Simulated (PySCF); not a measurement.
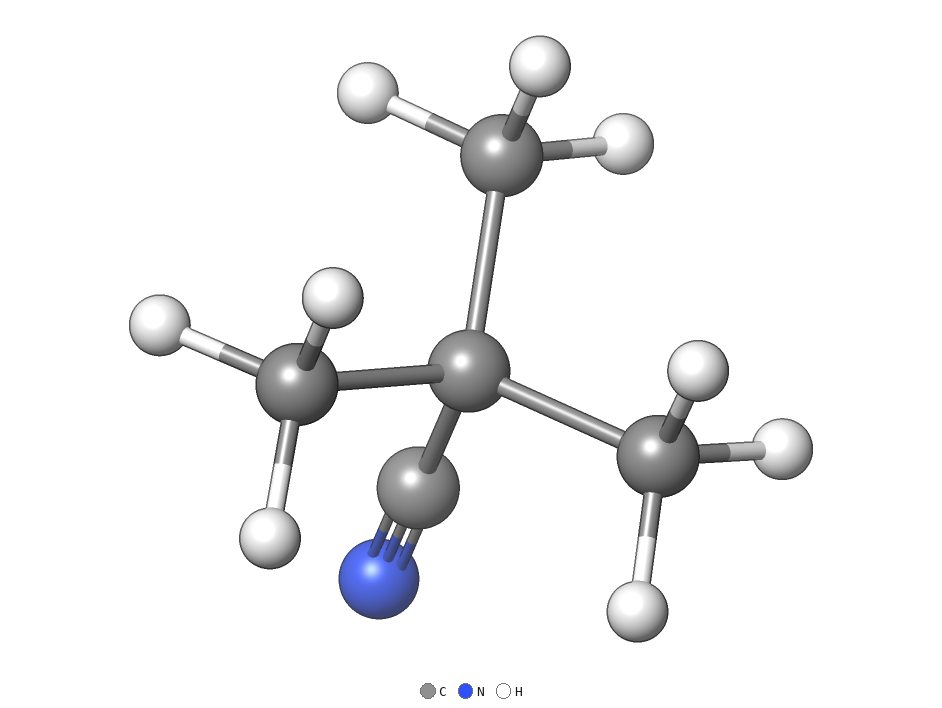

The picture shows a molecular structure as a ball-and-stick model.

Computed geometry: PBE0-D3(BJ)/def2-SVP optimisation. No frequency run is at hand to confirm it as a minimum.

Which formula does it have?

C5H9N, 15 atoms: 5 carbon, 9 hydrogen and 1 nitrogen.

Write the SMILES.

CC(C)(C)C#N

How many atoms are distinct by symmetry?

6: 3 C, 1 C, 1 C, 1 N, 6 H, 3 H.

Name some functional groups or characteristic bonds that it holds.

Among them: nitrile.

How many bonds of each kind are drawn?

9 C–H, 4 C–C, 1 C–N.

Timing: the PBE0-D3(BJ)/def2-SVP geometry optimisation behind this (15 atoms in its input) took 53 s of wall time on one thread (processor not recorded).
